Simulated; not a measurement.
Run report: SnSiH$_{4}$ClF, frequency calculation

System: SnSiH$_{4}$ClF.
Method: HF/3-21G, RHF.

The geometry was optimised with HF/3-21G. Figures and captions count atoms from 1; the log counts them from 0 in places.

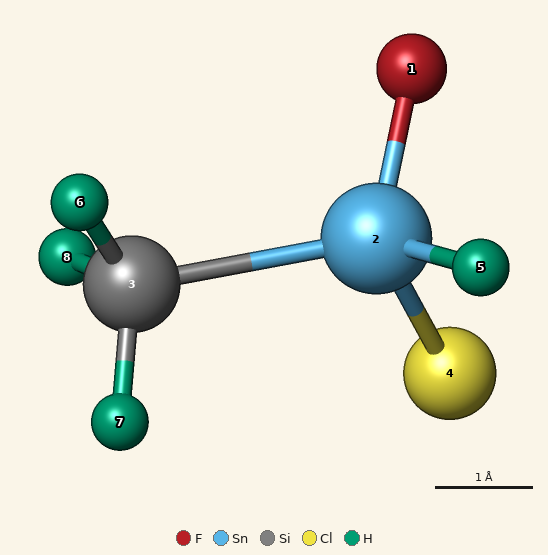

The structure as given in the input (ball-and-stick view, seen at a tilt; atoms are numbered from 1 in the order of the input). Sticks mark near contacts. Bond lengths as drawn: Cl–Sn 2.42 Å, F–Sn 1.89 Å, H–Si 1.48 Å, H–Sn 1.72 Å and Si–Sn 2.60 Å.

The input
```yaml
crystal:
  periodic: [false, false, false]
  atoms:
    - symbol: F
      position_ang: [-2.247357, 1.302024, -0.019404]
    - symbol: Sn
      position_ang: [-0.564528, 0.769690, -0.704751]
    - symbol: Si
      position_ang: [0.778709, -0.723115, 0.949509]
    - symbol: Cl
      position_ang: [-1.102670, -0.640609, -2.596803]
    - symbol: H
      position_ang: [0.141990, 2.193692, -1.373010]
    - symbol: H
      position_ang: [1.120207, 0.074529, 2.151346]
    - symbol: H
      position_ang: [2.010120, -1.132383, 0.235032]
    - symbol: H
      position_ang: [-0.044270, -1.901028, 1.302382]
basis:
  gaussian:
    orbitals: 3-21G.json
hamiltonian:
  xc: hf
phonons:
  temperatures:
    t_min: 298.15
    t_max: 298.15
    t_step: 1
```

Hardware: 1 thread of Intel Xeon (Sapphire Rapids), 16 GiB of memory available, shared host.

Command:
```bash
dft run input.yaml --threads 1 --pin off --max-ram 3480MiB --events-out events.jsonl --progress --plain --runs-dir runs
```

Log
```
Functional definition: HF
  name "HF"
  exchange = exact_x
  correlation = 0
937 factors; integrals over basis functions are off by at most 2.7e-4 eV
mean field evaluation 1: about -186196.6158 eV, gradient 3.1e1 eV
mean field evaluation 2: about -186196.7417 eV, gradient 3.1e1 eV
mean field evaluation 4: about -186198.9613 eV, gradient 1.8e0 eV
mean field evaluation 8: about -186198.9891 eV, gradient 1.9e-1 eV
mean field -186198.98938044 eV, -6842.6866495231 hartree, gradient 6.8e-5 eV, S^2 0.000000; 0 other end points of the search recorded, 0 dependent functions left out
the calculation of the forces begins
reference -186198.98938044 eV, -6842.6866495231 hartree; 47, 47 occupied and 29, 29 virtual orbitals, 937 factors
these checks for a lower state are left out or cut short: stability, starts, cluster_reference, orbital_swaps, neighbouring_geometries, increment
937 factors; integrals over basis functions are off by at most 2.7e-4 eV
mean field evaluation 16: about -186198.9893 eV, gradient 1.6e-3 eV
mean field -186198.98929836 eV, -6842.6866465069 hartree, gradient 3.3e-6 eV, S^2 0.000000; 0 other end points of the search recorded, 0 dependent functions left out
[... from here on the field's lines of each further geometry are left out, up to the last ...]
the calculation of the forces begins
reference -186198.98937112 eV, -6842.6866491808 hartree; 47, 47 occupied and 29, 29 virtual orbitals, 937 factors
these checks for a lower state are left out or cut short: stability, starts, cluster_reference, orbital_swaps, neighbouring_geometries, increment
937 factors; integrals over basis functions are off by at most 2.7e-4 eV
mean field -186198.98937113 eV, -6842.6866491809 hartree, gradient 3.3e-6 eV, S^2 0.000000; 0 other end points of the search recorded, 0 dependent functions left out
the calculation of the forces begins
reference -186198.98937113 eV, -6842.6866491809 hartree; 47, 47 occupied and 29, 29 virtual orbitals, 937 factors
Total energy: -186198.98938044 eV, -6842.6866495231 hartree
Atom 0 at    -2.247357     1.302024    -0.019404 Å, force     0.000030     0.000031    -0.000047 eV/Å
Atom 1 at    -0.564528     0.769690    -0.704751 Å, force     0.000040    -0.000014     0.000056 eV/Å
Atom 2 at     0.778709    -0.723115     0.949509 Å, force     0.000053    -0.000076    -0.000168 eV/Å
Atom 3 at    -1.102670    -0.640609    -2.596803 Å, force     0.000066    -0.000003     0.000063 eV/Å
Atom 4 at     0.141990     2.193692    -1.373010 Å, force    -0.000139     0.000022    -0.000065 eV/Å
Atom 5 at     1.120207     0.074529     2.151346 Å, force     0.000094     0.000034     0.000189 eV/Å
Atom 6 at     2.010120    -1.132383     0.235032 Å, force     0.000042     0.000031    -0.000034 eV/Å
Atom 7 at    -0.044270    -1.901028     1.302382 Å, force    -0.000185    -0.000025     0.000006 eV/Å
Dipole moment:     0.744855     0.222781     0.638596 e Å
Vibrations: 69.50 83.96 135.38 166.17 314.78 364.62 513.29 542.41 601.47 688.10 736.20 921.85 985.89 994.98 2058.19 2303.83 2315.38 2325.80 cm⁻¹, zero-point energy 0.999424 eV
```

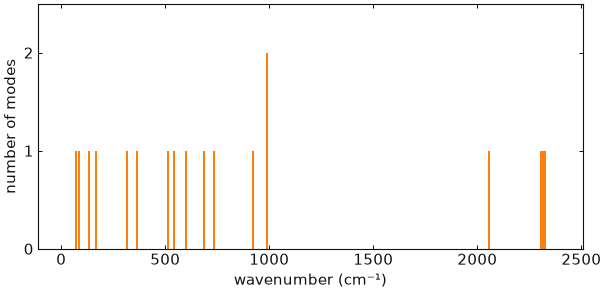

Harmonic vibrational wavenumbers from the force constants; neighbouring modes closer than 10 cm⁻¹ are counted in one stick. 18 modes from 70 to 2326 cm⁻¹, none imaginary.

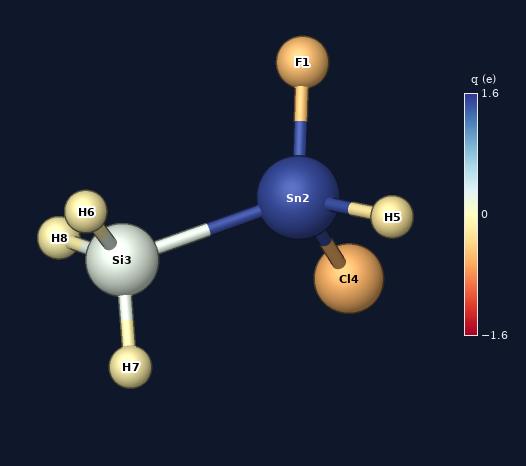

Mulliken charges, as the colour of each atom (ball-and-stick view, seen at a tilt; atoms are numbered from 1 in the order of the input; Mulliken charges depend strongly on the basis). By element: F −0.52, Sn +1.49, Si +0.23, Cl −0.58 and H −0.22 to −0.12 e.

Results in brief

```tsv
quantity	value
outcome	converged
total energy	−6842.686650 hartree
basis functions	76
largest force	0.000 eV/Å
zero-point energy	0.036728 hartree
dipole moment	4.83 D
wavenumbers, lowest and highest	70 and 2326 cm⁻¹
wall time	2.3 min
peak memory	0.2 GiB
```
